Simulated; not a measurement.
**C3H4F2 (SMILES C/C(F)=C\F), step by step**

Wanted: a series of 16 runs (HF/STO-3G, UHF/STO-3G, HF/3-21G, UHF/3-21G, HF/6-31G*, B3LYP/6-31G*, PBE/def2-SVP, MP2/6-31G*) of C3H4F2. 

The results are computed with an electronic-structure code.

### Step 1. The structure to begin with

C3H4F2 has 9 atoms, charge 0, and is taken as a singlet. SMILES: `C/C(F)=C\F`. The shape is that of a PBE0-D4/def2-TZVP optimisation. The run starts from this shape.

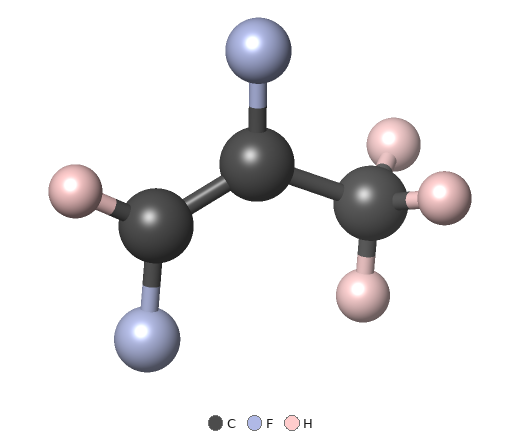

Viewed from a chosen angle; carbon dark grey, fluorine light blue, hydrogen pink.

### Step 2. A structure relaxation at HF/STO-3G (start density atoms) (run 1)

input.yaml

```yaml
crystal:
  periodic: [false, false, false]
  atoms:
    - {symbol: C, position_ang: [-0.083600, -0.905600, -0.707100]}
    - {symbol: C, position_ang: [0.463600, 0.193800, 0.110900]}
    - {symbol: F, position_ang: [1.803900, 0.306600, 0.067200]}
    - {symbol: C, position_ang: [-0.190800, 1.061800, 0.864700]}
    - {symbol: F, position_ang: [-1.525900, 1.018200, 0.962800]}
    - {symbol: H, position_ang: [-1.168900, -0.934100, -0.623300]}
    - {symbol: H, position_ang: [0.324300, -1.864700, -0.376800]}
    - {symbol: H, position_ang: [0.189000, -0.770100, -1.757300]}
    - {symbol: H, position_ang: [0.276900, 1.847900, 1.441900]}
basis:
  gaussian:
    orbitals: STO-3G
magnetization:
  spin_polarized: false
hamiltonian:
  xc: hf
relax:
  f_tol: 0.002
output: {orbitals: {seedname: orbitals}}
```

Command:

```console
dft run input.yaml --threads 1 --pin off --max-ram 3480MiB --events-out events.jsonl --progress --plain --runs-dir runs
```

Log, shortened:

```text
Warning: RAYON_NUM_THREADS=1 ignored (pool sized by the plan → 1); use --threads N
[...]
Functional definition: HF
  name "HF"
[...]
446 factors; integrals over basis functions are off by at most 1.1e-5 eV
[...]
mean field -8451.08600631 eV, -310.5716823800 hartree, gradient 4.4e-5 eV, S^2 0.000000; 0 other end points of the search recorded, 0 dependent functions left out
[...]
reference -8451.08600631 eV, -310.5716823800 hartree; 20, 20 occupied and 9, 9 virtual orbitals, 446 factors
relax step   1: F+E_penalty+E_count = -8451.08600631 eV  Δ(F+E_penalty+E_count) = +0.000e0 eV  max|allowed force component| = 1.745e0 eV/Å  Δτ_max = 0.0000 Å  (22 SCF iters, accepted)
[...]
relax step   3: F+E_penalty+E_count = -8451.18797246 eV  Δ(F+E_penalty+E_count) = -7.269e-3 eV  max|allowed force component| = 1.594e-1 eV/Å  Δτ_max = 0.0237 Å  (25 SCF iters, accepted)
[...]
relax step   5: F+E_penalty+E_count = -8451.18836378 eV  Δ(F+E_penalty+E_count) = -3.693e-5 eV  max|allowed force component| = 7.305e-3 eV/Å  Δτ_max = 0.0045 Å  (26 SCF iters, accepted)
[...]
relax step   7: F+E_penalty+E_count = -8451.18836927 eV  Δ(F+E_penalty+E_count) = -3.487e-6 eV  max|allowed force component| = 2.770e-3 eV/Å  Δτ_max = 0.0004 Å  (26 SCF iters, accepted)
[...]
relax step   9: F+E_penalty+E_count = -8451.18836868 eV  Δ(F+E_penalty+E_count) = +5.958e-7 eV  max|allowed force component| = 4.005e-3 eV/Å  Δτ_max = 0.0004 Å  (26 SCF iters, rejected (line search))
[...]
relax step  10: F+E_penalty+E_count = -8451.18836955 eV  Δ(F+E_penalty+E_count) = -2.737e-7 eV  max|allowed force component| = 3.706e-4 eV/Å  Δτ_max = 0.0001 Å  (27 SCF iters, accepted)
446 factors; integrals over basis functions are off by at most 1.3e-5 eV
mean field -8451.18836955 eV, -310.5754441596 hartree, gradient 7.9e-6 eV, S^2 0.000000; 1 other end points of the search recorded, 0 dependent functions left out
[...]
reference -8451.18836955 eV, -310.5754441596 hartree; 20, 20 occupied and 9, 9 virtual orbitals, 446 factors
Total energy: -8451.18836955 eV, -310.5754441596 hartree
Atom 0 at    -0.089305    -0.912970    -0.712380 Å, force     0.000067     0.000309     0.000371 eV/Å
Atom 1 at     0.505581     0.215201     0.123855 Å, force     0.000098    -0.000193    -0.000351 eV/Å
Atom 2 at     1.859743     0.323814     0.075953 Å, force    -0.000017     0.000033     0.000044 eV/Å
Atom 3 at    -0.199486     1.056919     0.861504 Å, force    -0.000081    -0.000007    -0.000001 eV/Å
Atom 4 at    -1.552692     0.995531     0.946786 Å, force    -0.000034     0.000026    -0.000008 eV/Å
Atom 5 at    -1.169158    -0.914759    -0.607086 Å, force    -0.000018    -0.000133     0.000027 eV/Å
Atom 6 at     0.299435    -1.875015    -0.386319 Å, force    -0.000100    -0.000065    -0.000015 eV/Å
Atom 7 at     0.163439    -0.783416    -1.762284 Å, force     0.000061     0.000083    -0.000072 eV/Å
Atom 8 at     0.270943     1.848494     1.442972 Å, force     0.000023    -0.000053     0.000005 eV/Å
Dipole moment:    -0.005807    -0.068250    -0.053580 e Å
```

It took 6.3 s on 1 thread of Arm Neoverse V1, shared host; peak memory 0.086 GiB.

Steps, from the record of the run:

```
step  energy from the first frame kept (eV)  largest force (eV/Å)
   1                                 0.0000                2.3049
   2                                -0.0947                0.7363
   3                                -0.1020                0.1648
   4                                -0.1023                0.0257
   5                                -0.1024                0.0107
   6                                -0.1024                0.0192
   7                                -0.1024                0.0029
   8                                -0.1024                0.0029
   9                                -0.1024                0.0048
  10                                -0.1024                0.0005
```

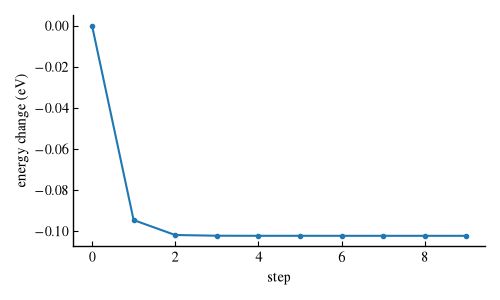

Energy along the run.

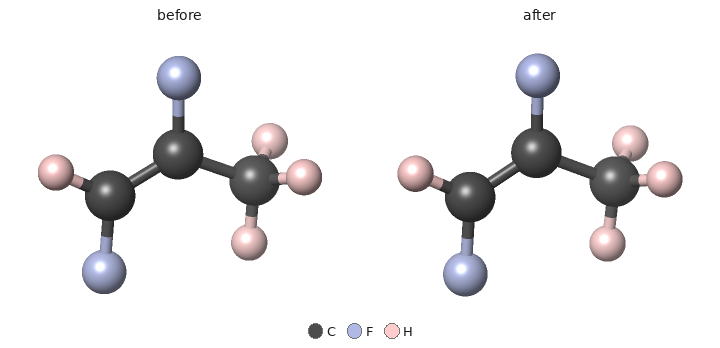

Before and after, at one scale.

After the run. Bond lengths: C1–C2 1.525 Å, C2–F3 1.359 Å, C2–C4 1.323 Å, C4–F5 1.357 Å, C1–H6 1.085 Å, C1–H7 1.088 Å, C1–H8 1.088 Å, C4–H9 1.089 Å. Some angles: C1–C2–F3 115.4°, C1–C2–C4 124.7°, F3–C2–C4 120.0°, C2–C4–F5 122.5°, C2–C1–H6 109.6°, C2–C1–H7 110.5°, C2–C1–H8 110.5°, C2–C4–H9 122.0°, F5–C4–H9 115.5°, H6–C1–H7 109.0°.

### Step 3. Vibrational wavenumbers at HF/STO-3G (start density atoms) (run 2)

job.yaml

```yaml
crystal:
  periodic: [false, false, false]
  atoms:
    - symbol: C
      position_ang: [-0.089305, -0.912970, -0.712380]
    - symbol: C
      position_ang: [0.505581, 0.215201, 0.123855]
    - symbol: F
      position_ang: [1.859743, 0.323814, 0.075953]
    - symbol: C
      position_ang: [-0.199486, 1.056919, 0.861504]
    - symbol: F
      position_ang: [-1.552692, 0.995531, 0.946786]
    - symbol: H
      position_ang: [-1.169158, -0.914759, -0.607086]
    - symbol: H
      position_ang: [0.299435, -1.875015, -0.386319]
    - symbol: H
      position_ang: [0.163439, -0.783416, -1.762284]
    - symbol: H
      position_ang: [0.270943, 1.848494, 1.442972]
basis:
  gaussian:
    orbitals: STO-3G
hamiltonian:
  xc: hf
phonons:
  temperatures:
    t_min: 298.15
    t_max: 298.15
    t_step: 1
```

Command:

```console
dft run job.yaml --threads 1 --pin off --max-ram 3480MiB --events-out events.jsonl --progress --plain --runs-dir runs
```

Log, shortened:

```text
Warning: RAYON_NUM_THREADS=1 ignored (pool sized by the plan → 1); use --threads N
[... 2 set-up lines as earlier in the session ...]
[...]
444 factors; integrals over basis functions are off by at most 1.5e-5 eV
[...]
mean field -8451.18837387 eV, -310.5754443185 hartree, gradient 5.1e-5 eV, S^2 0.000000; 0 other end points of the search recorded, 0 dependent functions left out
[...]
reference -8451.18837387 eV, -310.5754443185 hartree; 20, 20 occupied and 9, 9 virtual orbitals, 444 factors
[...]
444 factors; integrals over basis functions are off by at most 1.5e-5 eV
[...]
mean field -8451.18811740 eV, -310.5754348936 hartree, gradient 1.6e-6 eV, S^2 0.000000; 0 other end points of the search recorded, 0 dependent functions left out
[...]
reference -8451.18811740 eV, -310.5754348936 hartree; 20, 20 occupied and 9, 9 virtual orbitals, 444 factors
[...]
444 factors; integrals over basis functions are off by at most 1.5e-5 eV
[...]
Atom 1 at     0.505581     0.215201     0.123855 Å, force     0.000144    -0.000207    -0.000364 eV/Å
Atom 2 at     1.859743     0.323814     0.075953 Å, force     0.000020     0.000079     0.000063 eV/Å
Atom 3 at    -0.199486     1.056919     0.861504 Å, force    -0.000115    -0.000044    -0.000028 eV/Å
Atom 4 at    -1.552692     0.995531     0.946786 Å, force    -0.000020     0.000025    -0.000008 eV/Å
Atom 5 at    -1.169158    -0.914759    -0.607086 Å, force    -0.000026    -0.000148     0.000022 eV/Å
Atom 6 at     0.299435    -1.875015    -0.386319 Å, force    -0.000118    -0.000089    -0.000014 eV/Å
Atom 7 at     0.163439    -0.783416    -1.762284 Å, force     0.000061     0.000083    -0.000052 eV/Å
Atom 8 at     0.270943     1.848494     1.442972 Å, force     0.000026    -0.000055     0.000004 eV/Å
Dipole moment:    -0.005807    -0.068252    -0.053582 e Å
Vibrations: 134.15 239.69 353.00 435.88 521.31 630.08 959.25 1003.12 1194.56 1257.01 1362.31 1533.62 1593.73 1718.09 1802.35 1811.69 2098.44 3566.12 3684.83 3734.30 3762.23 cm⁻¹, zero-point energy 2.070273 eV
```

Wall time 24 s (1 thread of Arm Neoverse V1, shared host).

Runs 3 to 9 aren't shown in full; the table further down has their settings and results.

### Step 4. The harmonic vibrations at HF/6-31G(d) (Cartesian functions, start density atoms) (run 10)

run.yaml

```yaml
crystal:
  periodic: [false, false, false]
  atoms:
    - {symbol: C, position_ang: [-0.087946, -0.908036, -0.708618]}
    - {symbol: C, position_ang: [0.460012, 0.201474, 0.117455]}
    - {symbol: F, position_ang: [1.792032, 0.306484, 0.068888]}
    - {symbol: C, position_ang: [-0.184711, 1.062172, 0.864195]}
    - {symbol: F, position_ang: [-1.513644, 1.020551, 0.962781]}
    - {symbol: H, position_ang: [-1.165144, -0.944058, -0.630798]}
    - {symbol: H, position_ang: [0.324050, -1.856118, -0.378531]}
    - {symbol: H, position_ang: [0.188726, -0.769179, -1.748678]}
    - {symbol: H, position_ang: [0.275125, 1.840512, 1.436305]}
basis:
  gaussian:
    orbitals: "6-31G*"
hamiltonian:
  xc: hf
phonons:
  temperatures: {t_min: 298.15, t_max: 298.15, t_step: 1}
```

Command:

```console
dft run run.yaml --threads 1 --pin off --max-ram 3480MiB --events-out events.jsonl --progress --plain --runs-dir runs
```

Log, shortened:

```text
Warning: RAYON_NUM_THREADS=1 ignored (pool sized by the plan → 1); use --threads N
[... 2 set-up lines as earlier in the session ...]
[...]
902 factors; integrals over basis functions are off by at most 3.8e-4 eV
[...]
mean field -8565.27790567 eV, -314.7681572794 hartree, gradient 1.1e-5 eV, S^2 0.000000; 0 other end points of the search recorded, 0 dependent functions left out
[...]
reference -8565.27790567 eV, -314.7681572794 hartree; 20, 20 occupied and 63, 63 virtual orbitals, 902 factors
[...]
902 factors; integrals over basis functions are off by at most 3.8e-4 eV
[...]
mean field -8565.27770100 eV, -314.7681497580 hartree, gradient 1.6e-6 eV, S^2 0.000000; 0 other end points of the search recorded, 0 dependent functions left out
[...]
reference -8565.27770100 eV, -314.7681497580 hartree; 20, 20 occupied and 63, 63 virtual orbitals, 902 factors
[...]
902 factors; integrals over basis functions are off by at most 3.8e-4 eV
[...]
Atom 1 at     0.460012     0.201474     0.117455 Å, force     0.000002     0.000165    -0.000173 eV/Å
Atom 2 at     1.792032     0.306484     0.068888 Å, force    -0.000135    -0.000092     0.000024 eV/Å
Atom 3 at    -0.184711     1.062172     0.864195 Å, force     0.000033    -0.000164     0.000315 eV/Å
Atom 4 at    -1.513644     1.020551     0.962781 Å, force     0.000010    -0.000103    -0.000205 eV/Å
Atom 5 at    -1.165144    -0.944058    -0.630798 Å, force     0.000134     0.000152     0.000140 eV/Å
Atom 6 at     0.324050    -1.856118    -0.378531 Å, force    -0.000060    -0.000089    -0.000056 eV/Å
Atom 7 at     0.188726    -0.769179    -1.748678 Å, force    -0.000053     0.000053    -0.000047 eV/Å
Atom 8 at     0.275125     1.840512     1.436305 Å, force    -0.000009     0.000113    -0.000108 eV/Å
Dipole moment:    -0.010641    -0.097520    -0.076312 e Å
Vibrations: 187.97 260.62 362.91 446.64 497.60 620.41 906.66 958.37 1122.96 1176.27 1271.09 1368.27 1475.61 1582.92 1620.05 1627.82 1980.22 3216.19 3271.32 3326.44 3454.40 cm⁻¹, zero-point energy 1.905310 eV
```

Wall time 62 s (1 thread of Arm Neoverse V1, shared host); peak memory 0.14 GiB.

Runs 11 to 15 aren't shown in full; the table further down has their settings and results.

### Step 5. Vibrational wavenumbers at MP2/6-31G(d) (Cartesian functions, start density atoms) (run 16)

in.yaml

```yaml
crystal:
  periodic: [false, false, false]
  atoms:
    - {symbol: C, position_ang: [-0.085493, -0.910725, -0.710986]}
    - {symbol: C, position_ang: [0.470667, 0.192813, 0.109573]}
    - {symbol: F, position_ang: [1.828818, 0.307031, 0.065734]}
    - {symbol: C, position_ang: [-0.186736, 1.068604, 0.869557]}
    - {symbol: F, position_ang: [-1.541395, 1.012205, 0.958855]}
    - {symbol: H, position_ang: [-1.171995, -0.929265, -0.618309]}
    - {symbol: H, position_ang: [0.320155, -1.870913, -0.379856]}
    - {symbol: H, position_ang: [0.183530, -0.774171, -1.762241]}
    - {symbol: H, position_ang: [0.270949, 1.858221, 1.450674]}
basis:
  gaussian:
    orbitals: "6-31G*"
correlation:
  method: mp2
phonons:
  temperatures:
    t_min: 298.15
    t_max: 298.15
    t_step: 1
```

Command:

```console
dft run in.yaml --threads 1 --pin off --max-ram 3480MiB --events-out events.jsonl --progress --plain --runs-dir runs
```

Log, shortened:

```text
Warning: RAYON_NUM_THREADS=1 ignored (pool sized by the plan → 1); use --threads N
[... 2 set-up lines as earlier in the session ...]
[...]
903 factors; integrals over basis functions are off by at most 3.9e-4 eV
[...]
mean field -8565.21474572 eV, -314.7658361940 hartree, gradient 2.9e-6 eV, S^2 0.000000; 0 other end points of the search recorded, 0 dependent functions left out; unrestricted orbitals would lower it
5 core orbitals not correlated: weight in the atoms' cores, before any rotation towards them, 1.000 or more for the frozen orbitals, at most 0.000 for the correlated occupied ones
reference -8565.21474572 eV, -314.7658361940 hartree; 15, 15 occupied and 63, 63 virtual orbitals, 903 factors
second order -19.65617613 eV of doubles, -0.00000000 eV of singles
[...]
903 factors; integrals over basis functions are off by at most 4.0e-4 eV
[...]
Atom 1 at     0.470667     0.192813     0.109573 Å, force     0.000485    -0.000146    -0.000360 eV/Å
Atom 2 at     1.828818     0.307031     0.065734 Å, force    -0.000064     0.000116     0.000204 eV/Å
Atom 3 at    -0.186736     1.068604     0.869557 Å, force     0.000143    -0.000053    -0.000515 eV/Å
Atom 4 at    -1.541395     1.012205     0.958855 Å, force    -0.000002    -0.000116     0.000053 eV/Å
Atom 5 at    -1.171995    -0.929265    -0.618309 Å, force    -0.000151    -0.000235    -0.000153 eV/Å
Atom 6 at     0.320155    -1.870913    -0.379856 Å, force    -0.000034     0.000194    -0.000215 eV/Å
Atom 7 at     0.183530    -0.774171    -1.762241 Å, force     0.000035    -0.000038     0.000302 eV/Å
Atom 8 at     0.270949     1.858221     1.450674 Å, force    -0.000015     0.000254     0.000412 eV/Å
Dipole moment:    -0.015558    -0.090804    -0.070517 e Å
Vibrations: 171.18 242.38 329.54 412.50 433.65 571.67 808.45 868.42 1049.95 1102.40 1190.49 1281.55 1380.55 1480.35 1538.11 1548.54 1813.85 3115.65 3194.57 3232.24 3308.66 cm⁻¹, zero-point energy 1.802402 eV
Checks for a lower state left out: cluster_reference
```

Wall time 2.4 min (1 thread of Arm Neoverse V1, shared host); peak memory 0.16 GiB.

### Step 6. All runs side by side

```
run                                                    level         task  walk f tol  partner  energy (Eh)  dipole moment (D)  wall time
  1                          HF/STO-3G (start density atoms)     optimise       0.002     base  -310.575444               0.42      6.3 s
  2                          HF/STO-3G (start density atoms)  frequencies           –     base  -310.575444               0.42       24 s
  3                         UHF/STO-3G (start density atoms)       energy           –   cation  -310.321214                  –     0.26 s
  4                         UHF/STO-3G (start density atoms)     optimise           –   cation  -310.344816                  –      3.9 s
  5                           HF/3-21G (start density atoms)     optimise       0.002     base  -313.061923               0.63      5.7 s
  6                           HF/3-21G (start density atoms)  frequencies           –     base  -313.061923               0.63       25 s
  7                          UHF/3-21G (start density atoms)       energy           –   cation  -312.723918                  –     0.46 s
  8                          UHF/3-21G (start density atoms)     optimise           –   cation  -312.740714                  –        6 s
  9     HF/6-31G* (Cartesian functions, start density atoms)     optimise       0.002     base  -314.768157               0.60       11 s
 10     HF/6-31G* (Cartesian functions, start density atoms)  frequencies           –     base  -314.768157               0.60       62 s
 11  B3LYP/6-31G* (Cartesian functions, start density atoms)     optimise       0.002     base  -316.367793               0.60       23 s
 12  B3LYP/6-31G* (Cartesian functions, start density atoms)  frequencies           –     base  -316.367793               0.60      2 min
 13                       PBE/def2-SVP (start density atoms)     optimise       0.002     base  -315.794029               0.65       18 s
 14                       PBE/def2-SVP (start density atoms)  frequencies           –     base  -315.794029               0.65       86 s
 15    MP2/6-31G* (Cartesian functions, start density atoms)     optimise       0.002     base  -315.488187               0.56       24 s
 16    MP2/6-31G* (Cartesian functions, start density atoms)  frequencies           –     base  -315.488187               0.56    2.4 min
```

### Step 7. Outcome

| quantity | value |
| --- | --- |
| run 16, MP2/6-31G*: total energy | -315.48819 Eh |
| run 16, MP2/6-31G*: dipole moment (correlated density) | 0.56 D |
| run 16, MP2/6-31G*: correlation energy (5 core orbitals frozen) | -722.4 mEh |
| run 16, MP2/6-31G*: largest force on an atom | 0.001 eV/Å |
| run 16, MP2/6-31G*: lowest harmonic wavenumber | 171 cm⁻¹ |
| run 16, MP2/6-31G*: highest harmonic wavenumber | 3309 cm⁻¹ |
| run 16, MP2/6-31G*: zero-point energy | 173.9 kJ/mol |
| vertical ionisation energy (to the doublet cation), HF/STO-3G | 6.918 eV |
| vertical ionisation energy (to the doublet cation), HF/3-21G | 9.198 eV |
| adiabatic ionisation energy (to the doublet cation, no zero-point term), HF/STO-3G | 6.276 eV |
| adiabatic ionisation energy (to the doublet cation, no zero-point term), HF/3-21G | 8.741 eV |

What this shows: At HF/STO-3G: removing an electron at fixed nuclei costs 6.92 eV (667 kJ/mol). In a minimal basis such a difference can be off by several eV, whatever the method. At HF/3-21G: the vertical ionisation energy comes to 9.20 eV (887 kJ/mol). At HF/STO-3G: the adiabatic ionisation energy (to the doublet cation, no zero-point term) is 6.28 eV (145 kcal/mol). At HF/3-21G: the adiabatic ionisation energy (to the doublet cation, no zero-point term) is 8.74 eV (843 kJ/mol). Totals of different functionals can't be ranked against each other. In runs 15, 16 the log says that unrestricted orbitals would lower the reference, so the values rest on an unstable closed-shell determinant (other closed-shell runs at this shape may share the fault). In runs 1, 2, 3, 4 the basis is minimal, so the values are rough. All runs together took 9.3 min, the longest 2.4 min.
